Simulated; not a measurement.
# BHO₃S (SMILES O=BOSO): what the fields show

```xyz
6

B     2.0558    1.7145    1.8863
O     2.3419    2.8872    1.9495
O     1.7100    0.4286    1.8565
O     1.6531   -0.2956   -0.6295
S     2.5020   -0.5787    0.7333
H     0.8660   -0.8622   -0.6366
```

Geometry: PBE0-D3(BJ)/def2-SVP.

Level of theory: isolated molecule in a Gaussian basis; Kohn-Sham density functional theory, functional PBE0.

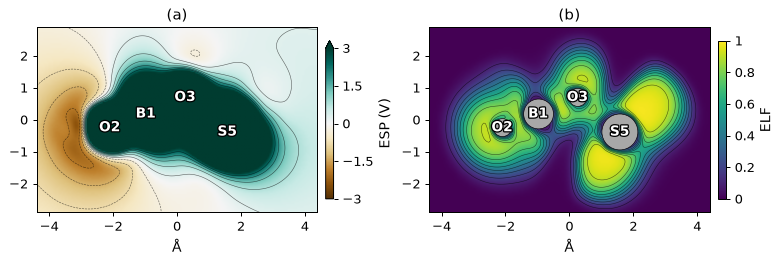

Figure 1. (a) electrostatic potential; (b) electron localisation function on the plane of atoms B1, O3 and S5. Grey discs cover the atomic cores in the ELF map.

**What do the fields say about this system?**

Atoms in the plane: B, O and S. B–O (1.21 Å): the ELF peaks at about 0.85 between the atoms, as expected for a short, strongly polar bond. B–O (1.33 Å): the ELF peaks at about 0.90 between the atoms (a polar covalent bond). S–O (1.70 Å): the ELF peaks at about 0.80 between the atoms: a shared but strongly polarised pair. The ELF also peaks beside S5, O2 and O3, away from the bonds: lone-pair regions. In this plane, outside the dense part of the molecule, the potential is most negative (−2.3 V) near O2.

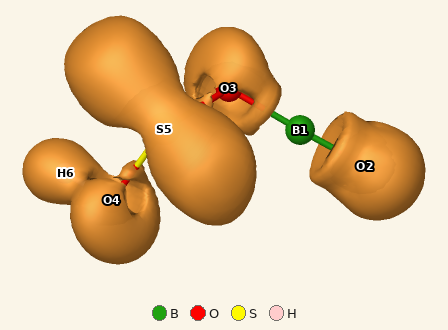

Figure 2. Isosurface of the electron localisation function at 0.8 (orange), seen at a tilt. Only the valence region is drawn (cores and ρ < 0.01 e/Å³ removed).

**Describe the localisation domains.**

The surface consists of two regions on O in which the atom's valence shell and bonds are merged, one region wrapped around S (its lone pairs, merged into a ring or cap) and one joined region spread over several atoms (H, O), in which their bonds and any lone pairs are merged. Along the contacts the grid gives the following. S–O (1.63 Å): the ELF peaks at about 0.85 between the atoms, as expected for a shared but strongly polarised pair.

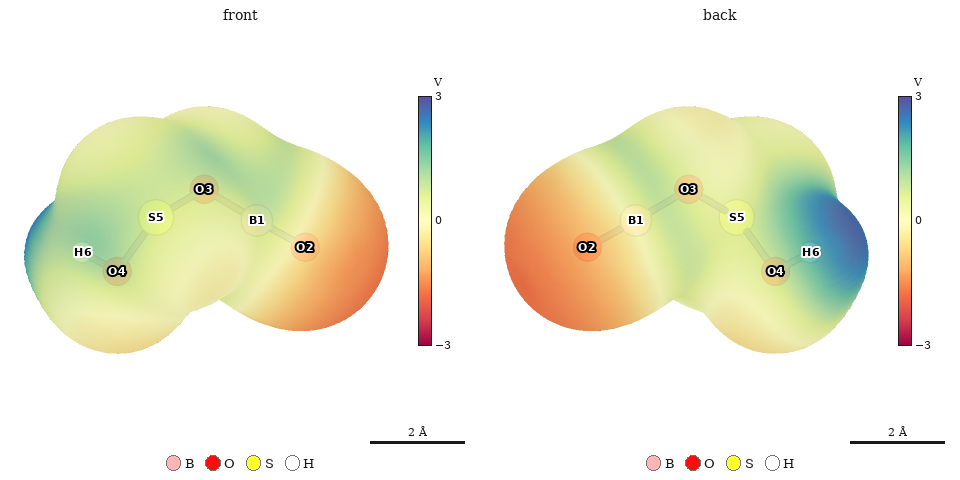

Figure 3. The molecular electrostatic potential painted on the density surface at 0.001 e/bohr³, seen from the front and from behind; the colour scale runs from red (negative) to blue (positive).

**Where is the surface potential most negative and most positive?**

The most negative region (about −1.7 V, or −39 kcal/mol for a unit charge) lies over O2, the most positive (about +2.8 V, or +65 kcal/mol for a unit charge) over H6. O2 is a likely acceptor of a hydrogen bond.

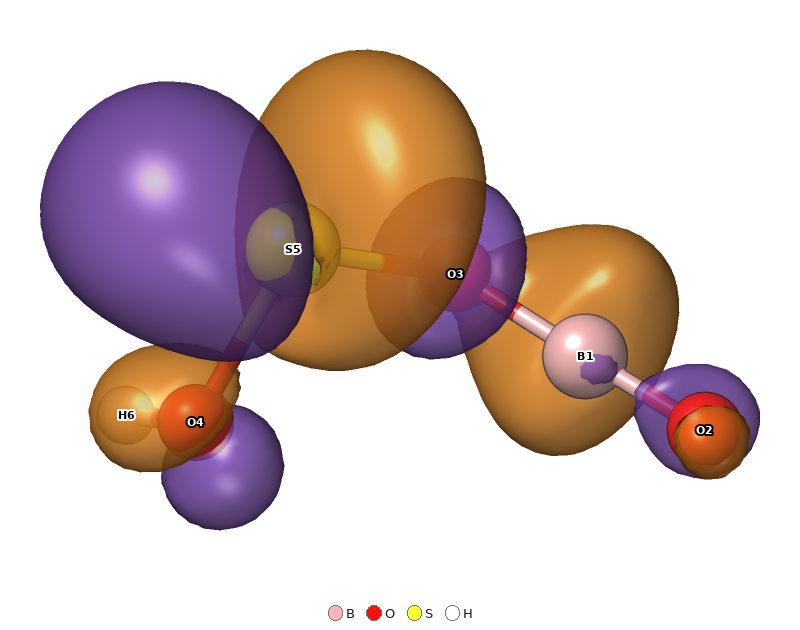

Figure 4. One frontier orbital at ±0.1 Å⁻³ᐟ² (orange and purple are the two phases), seen at a tilt.

**Which orbital is it: HOMO or LUMO?**

The LUMO, at −1.73 eV. By Hirshfeld shares it lies mainly on S5 (about 60 %), O3 (about 15 %), B1 (about 10 %) and O4 (about 10 %).

Run time: the run behind this (6 atoms in its input) needed 18 s on one thread of Intel Xeon at 2.5 GHz (Skylake/Cascade Lake). Launch command: `dft run input.yaml --threads 1 --pin off --max-ram 2610MiB --events-out events.jsonl --progress --plain --runs-dir runs`. The host was shared with other jobs. The program was a development build.
